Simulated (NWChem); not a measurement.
# Run report: C2H3Si, single-point calculation (part 1 of 4)

C2H3Si, multiplicity 2, SMILES [C]#C[SiH3], computed with PBEOP/jorge-DZP, ROKS (NWChem 7.3.0).

The geometry comes from this level: PBE0-D4/def2-TZVP.

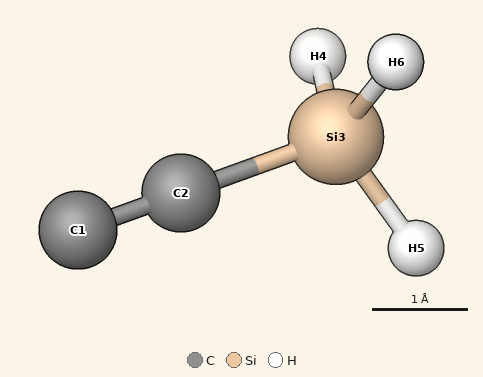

*The structure (ball-and-stick view, seen at a tilt; atoms are numbered from 1 in the order of the input).*

Bond lengths as drawn: C–C 1.21 Å, C–Si 1.83 Å and H–Si 1.48 Å.

### Input file
```
start c2h3si
title "C2H3Si energy"
memory stack 880 mb heap 220 mb global 1100 mb
geometry units atomic noautosym nocenter noautoz
C   2.07832079 -3.67306067  2.01728264
C   1.06561656 -1.87857674  1.01837341
Si -0.46543954  0.82656621 -0.48565961
H  -2.74199261 -0.06746322 -1.85041982
H   1.33452459  2.00140894 -2.28127738
H  -1.19166129  2.66980507  1.49439542
end
basis spherical bse
* library jorge-DZP
end
dft
xc pbeop
mult 2
rodft
cgmin
grid xfine
convergence energy 1e-08
maxiter 100
mulliken
end
esp
range 0.4
spacing 0.035
recalculate
end
task dft energy
task esp
```

Machine: 1 thread of Intel Xeon @ 2.50GHz (Skylake/Cascade Lake), 16 GiB of memory available, shared host.

Launch command:
```bash
nwchem c2h3si.nw > c2h3si.out
```

### The program's output
```
Northwest Computational Chemistry Package (NWChem) 7.3.0
             --------------------------------------------------------

           Job information
           ---------------

    nwchem branch   = 7.3.0
    use scalapack   = T
    input           = c2h3si.nw
    prefix          = c2h3si.
    data base       = ./c2h3si.db
    status          = startup
    nproc           =        1

           Memory information
           ------------------

    heap     =     28835838 doubles =      220.0 Mbytes
    stack    =    115343355 doubles =      880.0 Mbytes
    global   =    144179200 doubles =     1100.0 Mbytes (distinct from heap & stack)
    total    =    288358393 doubles =     2200.0 Mbytes
    verify   = yes
    hardfail = no

           Directory information
           ---------------------

  0 permanent = .
  0 scratch   = .

                                NWChem Input Module
                                -------------------

                                   C2H3Si energy
                                   -------------

                             Geometry "geometry" -> ""
                             -------------------------

 Output coordinates in a.u. (scale by  1.000000000 to convert to a.u.)

  No.       Tag          Charge          X              Y              Z
 ---- ---------------- ---------- -------------- -------------- --------------
    1 C                    6.0000     2.07832079    -3.67306067     2.01728264
    2 C                    6.0000     1.06561656    -1.87857674     1.01837341
    3 Si                  14.0000    -0.46543954     0.82656621    -0.48565961
    4 H                    1.0000    -2.74199261    -0.06746322    -1.85041982
    5 H                    1.0000     1.33452459     2.00140894    -2.28127738
    6 H                    1.0000    -1.19166129     2.66980507     1.49439542

      Atomic Mass
      -----------

      C                 12.000000
      Si                27.976930
      H                  1.007825

 Effective nuclear repulsion energy (a.u.)      76.3671329542

            Nuclear Dipole moment (a.u.)
            ----------------------------
        X                 Y               Z
 ---------------- ---------------- ----------------
     9.7483412300   -17.1341467300     8.7773999800

            XYZ format geometry
            -------------------
     6
 geometry
 C                     1.09980008    -1.94370014     1.06750008
 C                     0.56390004    -0.99410007     0.53890004
 Si                   -0.24630002     0.43740003    -0.25700002
 H                    -1.45100011    -0.03570000    -0.97920007
 H                     0.70620005     1.05910008    -1.20720009
 H                    -0.63060004     1.41280010     0.79080006

 ==============================================================================
                                internuclear distances
 ------------------------------------------------------------------------------
       center one      |      center two      | atomic units |       a.u.
 ------------------------------------------------------------------------------
    2 C                |   1 C                |     2.28988  |     2.28988
    3 Si               |   2 C                |     3.45312  |     3.45312
    4 H                |   3 Si               |     2.80081  |     2.80081
    5 H                |   3 Si               |     2.80078  |     2.80078
    6 H                |   3 Si               |     2.80099  |     2.80099
 ------------------------------------------------------------------------------
                         number of included internuclear distances:          5
 ==============================================================================

 ==============================================================================
                                 internuclear angles
 ------------------------------------------------------------------------------
        center 1       |       center 2       |       center 3       |  degrees
 ------------------------------------------------------------------------------
    1 C                |   2 C                |   3 Si               |   179.92
    2 C                |   3 Si               |   4 H                |   108.82
    2 C                |   3 Si               |   5 H                |   108.84
    2 C                |   3 Si               |   6 H                |   108.82
    4 H                |   3 Si               |   5 H                |   110.11
    4 H                |   3 Si               |   6 H                |   110.11
    5 H                |   3 Si               |   6 H                |   110.11
 ------------------------------------------------------------------------------
                            number of included internuclear angles:          7
 ==============================================================================

 Summary of "ao basis" -> "" (spherical)
 ------------------------------------------------------------------------------
       Tag                 Description            Shells   Functions and Types
 ---------------- ------------------------------  ------  ---------------------
 *                         jorge-DZP                  on all atoms

                                 NWChem DFT Module
                                 -----------------

                                   C2H3Si energy

                      Basis "ao basis" -> "ao basis" (spherical)
                      -----
  [basis functions not shown]

 Summary of "ao basis" -> "ao basis" (spherical)
 ------------------------------------------------------------------------------
       Tag                 Description            Shells   Functions and Types
 ---------------- ------------------------------  ------  ---------------------
 C                         jorge-DZP                 7       15   4s2p1d
 Si                        jorge-DZP                12       24   7s4p1d
 H                         jorge-DZP                 3        5   2s1p

 Summary of "ao basis" -> "ao basis" (spherical)
 ------------------------------------------------------------------------------
       Tag                 Description            Shells   Functions and Types
 ---------------- ------------------------------  ------  ---------------------
 C                         jorge-DZP                 7       15   4s2p1d
 Si                        jorge-DZP                12       24   7s4p1d
 H                         jorge-DZP                 3        5   2s1p

  Caching 1-el integrals
  itol2e modified to match energy
  convergence criterion.
  tol_rho modified to match energy
  convergence criterion.

            General Information
            -------------------
          SCF calculation type: DFT
          Wavefunction type:  restricted open shell.
          No. of atoms     :     6
          No. of electrons :    29
           Alpha electrons :    15
            Beta electrons :    14
          Charge           :     0
          Spin multiplicity:     2
          Use of symmetry is: off; symmetry adaption is: off
          Maximum number of iterations: 100
          AO basis - number of functions:    69
                     number of shells:    35
          Convergence on energy requested:  1.00D-08
          Convergence on density requested:  1.00D-05
          Convergence on gradient requested:  5.00D-04

              XC Information
              --------------
                        PBEOP Method XC Functional
          PerdewBurkeErnzerhof Exchange Functional  1.000
                    OP_PBE96 Correlation Potential  1.000

             Grid Information
             ----------------
          Grid used for XC integration:  xfine
          Radial quadrature: Mura-Knowles
          Angular quadrature: Lebedev.
          Tag              B.-S. Rad. Rad. Pts. Rad. Cut. Ang. Pts.
          ---              ---------- --------- --------- ---------
          C                   0.70      100          11.0      1454
          Si                  1.10      125          10.0      1454
          H                   0.35      100          11.0      1202
          Grid pruning is: on
          Number of quadrature shells:   625
          Spatial weights used:  Erf1

          Convergence Information
          -----------------------
          Convergence aids based upon iterative change in
          total energy or number of iterations.
          Levelshifting, if invoked, occurs when the
          HOMO/LUMO gap drops below (HL_TOL):  1.00D-02
          DIIS, if invoked, will attempt to extrapolate
          using up to (NFOCK): 10 stored Fock matrices.

                    Damping( 0%)  Levelshifting(0.5)       DIIS
                  --------------- ------------------- ---------------
          dE  on:    start            ASAP                start
          dE off:    2 iters        100 iters           100 iters

      Screening Tolerance Information
      -------------------------------
          Density screening/tol_rho:  1.00D-11
          AO Gaussian exp screening on grid/accAOfunc:  18
          CD Gaussian exp screening on grid/accCDfunc:  20
          XC Gaussian exp screening on grid/accXCfunc:  20
          Schwarz screening/accCoul:  1.00D-09

      Superposition of Atomic Density Guess
      -------------------------------------

 Sum of atomic energies:        -365.66674173

      Non-variational initial energy
      ------------------------------

 Total energy =    -366.664913
 1-e energy   =    -654.078078
 2-e energy   =     211.046031
 HOMO         =      -0.315832
 LUMO         =       0.041108

 ----------------------------------------------
         Quadratically convergent ROKS

 Convergence threshold     :          5.000E-04
 Maximum no. of iterations :          100
 Final Fock-matrix accuracy:          1.000E-09
 ----------------------------------------------

 Grid_pts file          = ./c2h3si.gridpts.0
 Record size in doubles =  12289        No. of grid_pts per rec  =   3070
 Max. records in memory =    327        Max. recs in file   = *********

              iter       energy          gnorm     gmax       time
             ----- ------------------- --------- --------- --------
                 1     -367.0362967719  2.03D+00  1.48D+00      4.2
                 2     -367.0773577502  1.01D+00  7.59D-01     11.3
                 3     -367.0831475796  2.92D-01  1.94D-01     17.6
                 4     -367.0863487987  8.28D-01  6.25D-01     23.7
                 5     -367.0882616784  5.93D-02  1.72D-02     26.8
                 6     -367.0891761608  8.74D-03  3.12D-03     30.9
                 7     -367.0891990961  1.78D-03  4.77D-04     35.7
                 8     -367.0891997702  3.46D-04  1.07D-04     40.1

         Total DFT energy =     -367.089199770176
      One electron energy =     -656.011260545647
           Coulomb energy =      245.071789803626
    Exchange-Corr. energy =      -32.516861982309
 Nuclear repulsion energy =       76.367132954154

 Numeric. integr. density =       28.999999995108

     Total iterative time =     39.8s

                       DFT Final Molecular Orbital Analysis
                       ------------------------------------

 Vector    1  Occ=2.000000D+00  E=-6.547135D+01
              MO Center= -2.5D-01,  4.4D-01, -2.6D-01, r^2= 4.7D-03
   Bfn.  Coefficient  Atom+Function         Bfn.  Coefficient  Atom+Function
  ----- ------------  ---------------      ----- ------------  ---------------
    33      0.403749  3 Si s                 32      0.395364  3 Si s
    31      0.245190  3 Si s

 Vector    2  Occ=2.000000D+00  E=-9.968032D+00
              MO Center=  1.1D+00, -1.9D+00,  1.1D+00, r^2= 2.8D-02
   Bfn.  Coefficient  Atom+Function         Bfn.  Coefficient  Atom+Function
  ----- ------------  ---------------      ----- ------------  ---------------
     2      0.582062  1 C  s                  1      0.499833  1 C  s

 Vector    3  Occ=2.000000D+00  E=-9.925203D+00
              MO Center=  5.6D-01, -9.9D-01,  5.4D-01, r^2= 2.9D-02
   Bfn.  Coefficient  Atom+Function         Bfn.  Coefficient  Atom+Function
  ----- ------------  ---------------      ----- ------------  ---------------
    17      0.581961  2 C  s                 16      0.499711  2 C  s

 Vector    4  Occ=2.000000D+00  E=-5.073278D+00
              MO Center= -2.5D-01,  4.4D-01, -2.6D-01, r^2= 1.1D-01
   Bfn.  Coefficient  Atom+Function         Bfn.  Coefficient  Atom+Function
  ----- ------------  ---------------      ----- ------------  ---------------
    35      1.037762  3 Si s                 33     -0.206350  3 Si s

 Vector    5  Occ=2.000000D+00  E=-3.490548D+00
              MO Center= -2.5D-01,  4.4D-01, -2.6D-01, r^2= 1.0D-01
   Bfn.  Coefficient  Atom+Function         Bfn.  Coefficient  Atom+Function
  ----- ------------  ---------------      ----- ------------  ---------------
    39      0.695215  3 Si py                38     -0.393617  3 Si px
    40     -0.386468  3 Si pz

 Vector    6  Occ=2.000000D+00  E=-3.488487D+00
              MO Center= -2.5D-01,  4.4D-01, -2.6D-01, r^2= 1.0D-01
   Bfn.  Coefficient  Atom+Function         Bfn.  Coefficient  Atom+Function
  ----- ------------  ---------------      ----- ------------  ---------------
    38      0.632760  3 Si px                40     -0.622173  3 Si pz

 Vector    7  Occ=2.000000D+00  E=-3.488486D+00
              MO Center= -2.5D-01,  4.4D-01, -2.6D-01, r^2= 1.0D-01
   Bfn.  Coefficient  Atom+Function         Bfn.  Coefficient  Atom+Function
  ----- ------------  ---------------      ----- ------------  ---------------
    39      0.551495  3 Si py                40      0.501175  3 Si pz
    38      0.481989  3 Si px

 Vector    8  Occ=2.000000D+00  E=-6.805052D-01
              MO Center=  7.8D-01, -1.4D+00,  7.6D-01, r^2= 7.9D-01
   Bfn.  Coefficient  Atom+Function         Bfn.  Coefficient  Atom+Function
  ----- ------------  ---------------      ----- ------------  ---------------
    18      0.358369  2 C  s                  4      0.348226  1 C  s
     3      0.321160  1 C  s                  6      0.175190  1 C  py
    17     -0.174878  2 C  s                  2     -0.159261  1 C  s

 Vector    9  Occ=2.000000D+00  E=-5.210284D-01
              MO Center= -3.1D-02,  5.7D-02, -4.6D-02, r^2= 2.1D+00
   Bfn.  Coefficient  Atom+Function         Bfn.  Coefficient  Atom+Function
  ----- ------------  ---------------      ----- ------------  ---------------
    36      0.543556  3 Si s                 35     -0.391833  3 Si s
    21      0.220347  2 C  py                 4     -0.207695  1 C  s
    37      0.167423  3 Si s
```

The NWChem run behind this (6 atoms in its input) took 45 s on one thread of Intel Xeon Platinum 8259CL (Skylake/Cascade Lake). The machine was shared, so the time is rough.
